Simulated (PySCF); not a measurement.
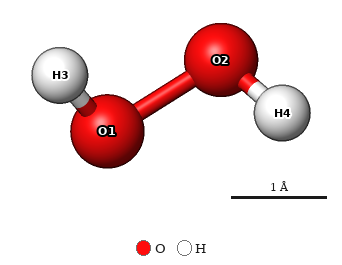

The structure (ball-and-stick view, seen on its broad side; atoms are numbered from 1 in the order of the input).

## Localise calculation of H$_{2}$O$_{2}$

- system: H$_{2}$O$_{2}$, SMILES OO
- method: B3LYP/cc-pVDZ-F12, RKS, dispersion D3(BJ), sfX2C (PySCF 2.14.0)

The geometry comes from this level: PBE0-D4/def2-TZVP.

**Input (job.py)**
```python
import numpy
from pyscf import gto, dft, lo

system = gto.M(
    atom='''
O
O 1 1.425554
H 1 0.964977 2 101.08665
H 2 0.964981 1 101.08205 3 113.39133
''',
    basis='cc-pvdz-f12',
    max_memory=1860,
    verbose=3,
    charge=0,
)

ks = dft.RKS(system, xc='b3lyp')
ks = ks.x2c()
ks = ks.density_fit(auxbasis='cc-pvtz-jkfit')
ks.disp = 'd3bj'
ks.kernel()

energy = ks.e_tot
print('E(%s) = %.9f' % ('B3LYP', energy))
occ = ks.mo_coeff[:, 0:system.nelec[0]]
loc = lo.PM(system, occ).kernel()
r1 = numpy.einsum('xij,ip,jp->px', system.intor('int1e_r'), loc, loc)
spread = numpy.einsum('ij,ip,jp->p', system.intor('int1e_r2'), loc, loc) - (r1 ** 2).sum(1)
centres = r1 * 0.529177
print('orbital  centre (A)  spread (bohr^2)')
for i, (c, s) in enumerate(zip(centres, spread), 1):
    print('%3d %9.4f %9.4f %9.4f %9.4f' % (i, *c, s))
```

Launched with:
```bash
OMP_NUM_THREADS=1 python job.py
```

**The program's output**
```
converged SCF energy = -151.713654940178
E(B3LYP) = -151.713654940
orbital  centre (A)  spread (bohr^2)
  1   -0.0001   -0.0003   -0.0002    0.0548
  2    1.4256    0.0000    0.0002    0.0544
  3    0.7128   -0.0109    0.0072    2.2321
  4   -0.0989   -0.0037    0.5222    1.5407
  5    1.5244   -0.4808   -0.2039    1.5407
  6   -0.1321   -0.1580   -0.2465    1.6222
  7   -0.0145    0.1531    0.0051    2.1882
  8    1.5582    0.1652    0.2413    1.6216
  9    1.4396    0.0545   -0.1408    2.1916
```

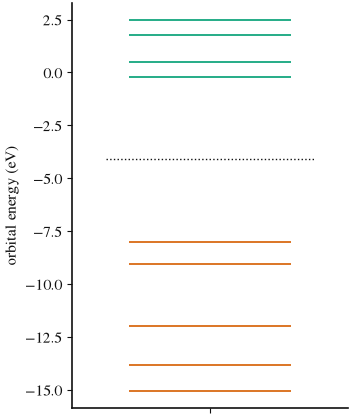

Orbital energies near the frontier; the dotted line parts filled from empty levels, and levels within 0.02 eV of each other stand side by side. Highest filled −7.99 eV, lowest empty −0.23 eV, 7.76 eV apart.

**Results in brief**

- outcome: converged
- total energy: −151.713655 hartree
- dispersion energy: −0.001349 hartree
- basis functions: 78
- HOMO: −7.99 eV
- LUMO: −0.23 eV
- dipole moment: 1.77 D
- hardware: 1 thread of Arm Neoverse V1, 24 GiB of memory available, shared host
- wall time: 3 s
- peak memory: 0.28 GiB
